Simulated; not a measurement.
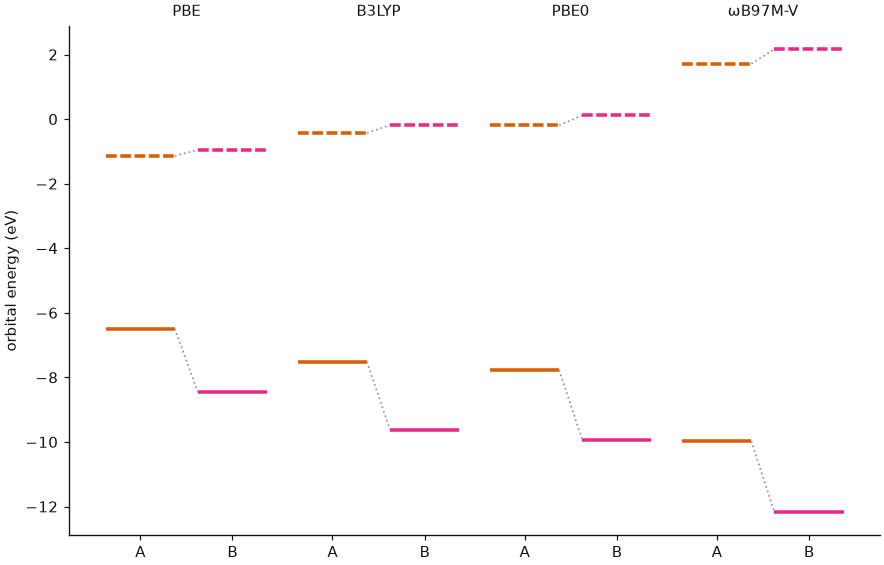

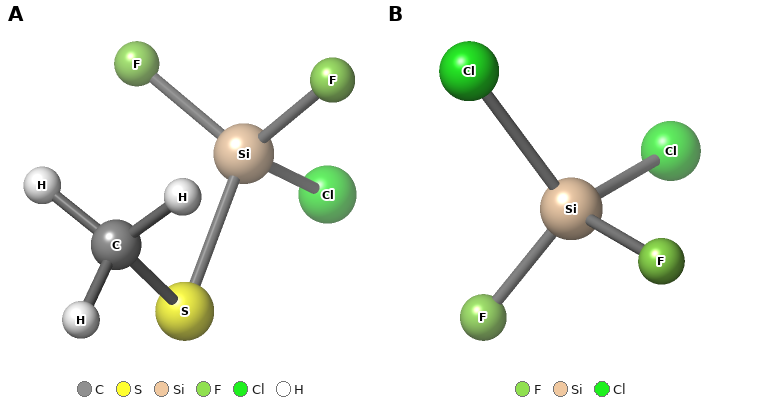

One change: A, CH₃ClF₂SSi (SMILES CS[Si](F)(F)Cl), becomes B, SiCl₂F₂ (SMILES F[Si](F)(Cl)Cl). CH₃S (bound through S) on Si is replaced by Cl. HOMO (solid) and LUMO (dashed) computed in def2-TZVPP at PBE0-D4/def2-TZVP geometries, both minima by their frequencies, gas phase. Empty levels above zero depend strongly on the basis.

**What does the change do to HOMO and LUMO?**

PBE: the HOMO falls by 1.96 eV, the LUMO rises by 0.19 eV, and the separation goes from 5.35 to 7.50 eV. B3LYP: the HOMO falls by 2.11 eV, the LUMO rises by 0.25 eV, and the separation goes from 7.08 to 9.44 eV. PBE0: the HOMO falls by 2.16 eV, the LUMO rises by 0.31 eV, and the separation goes from 7.58 to 10.04 eV. ωB97M-V: the HOMO falls by 2.20 eV, the LUMO rises by 0.45 eV, and the separation goes from 11.69 to 14.34 eV.

**Do the functionals agree on the effect?**

They agree on the direction for both levels; the HOMO shift lies between −2.20 and −1.96 eV and the LUMO shift between 0.19 and 0.45 eV, while the separations themselves differ by up to 6.8 eV between functionals.

Caveats: one conformer of each flexible molecule.
